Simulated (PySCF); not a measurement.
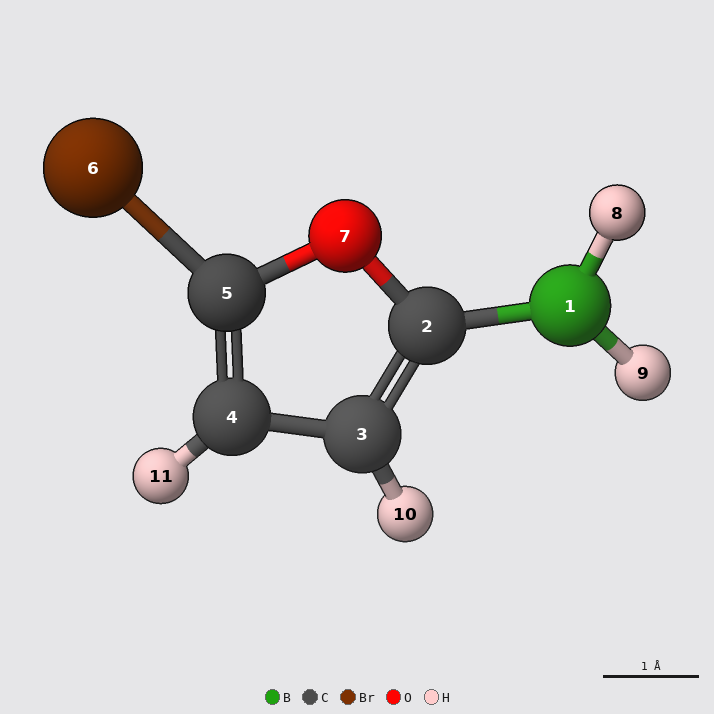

Atoms carry their numbers in the input. Geometry: a frame of a GFN2-xTB molecular-dynamics simulation, not a minimum.

**How are the neighbours of atom 2 arranged?**

C2 has 3 neighbours (B1 at 1.53, C3 at 1.38, O7 at 1.34 Å); the arrangement is trigonal planar.

**How are the neighbours of atom 5 arranged?**

C5 has 3 neighbours (C4 at 1.37, Br6 at 1.95, O7 at 1.40 Å); the arrangement is trigonal planar.

**How are the neighbours of atom 3 arranged?**

C3 has 3 neighbours (C2 at 1.38, C4 at 1.41, H10 at 1.12 Å); the arrangement is trigonal planar.

**How are the neighbours of atom 1 arranged?**

B1 has 3 neighbours (C2 at 1.53, H8 at 1.17, H9 at 1.23 Å); the arrangement is trigonal planar.

**What is the dihedral angle B1–C2–O7–C5?**

180° in size, that is anti.

Cost: the PBE0/pcSseg-1 NMR shielding run behind this (11 atoms in its input) took 50 s of wall time on one thread (processor not recorded).
